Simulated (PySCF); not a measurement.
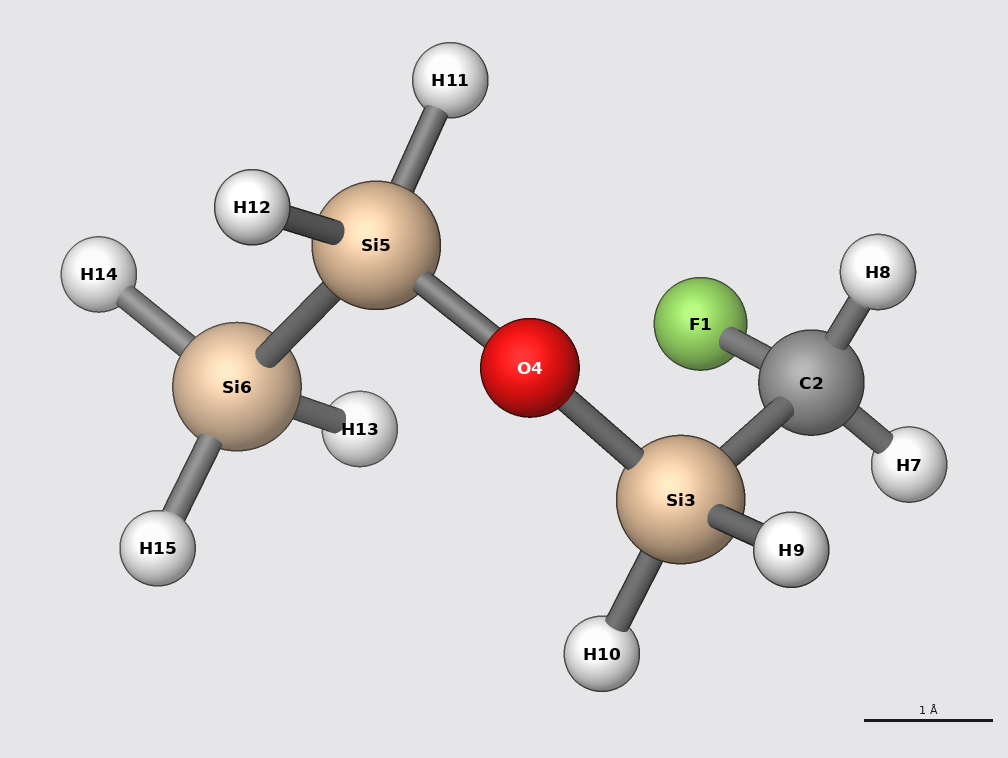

Atoms carry their numbers in the input. The geometry was computed by an optimisation with PBE0-D3(BJ)/def2-SVP. No frequency run is at hand to confirm it as a minimum.

Which atoms are bonded, and how long are the bonds?

| bond | length (Å) | order |
| --- | --- | --- |
| F1–C2 | 1.388 | single |
| C2–Si3 | 1.894 | single |
| C2–H7 | 1.105 | single |
| C2–H8 | 1.105 | single |
| Si3–O4 | 1.656 | single |
| Si3–H9 | 1.490 | single |
| Si3–H10 | 1.494 | single |
| O4–Si5 | 1.672 | single |
| Si5–Si6 | 2.349 | single |
| Si5–H11 | 1.495 | single |
| Si5–H12 | 1.493 | single |
| Si6–H13 | 1.493 | single |
| Si6–H14 | 1.497 | single |
| Si6–H15 | 1.497 | single |

The PBE0-D3(BJ)/def2-SVP geometry optimisation behind this (15 atoms in its input) took 2.1 min of wall time on one thread (processor not recorded).
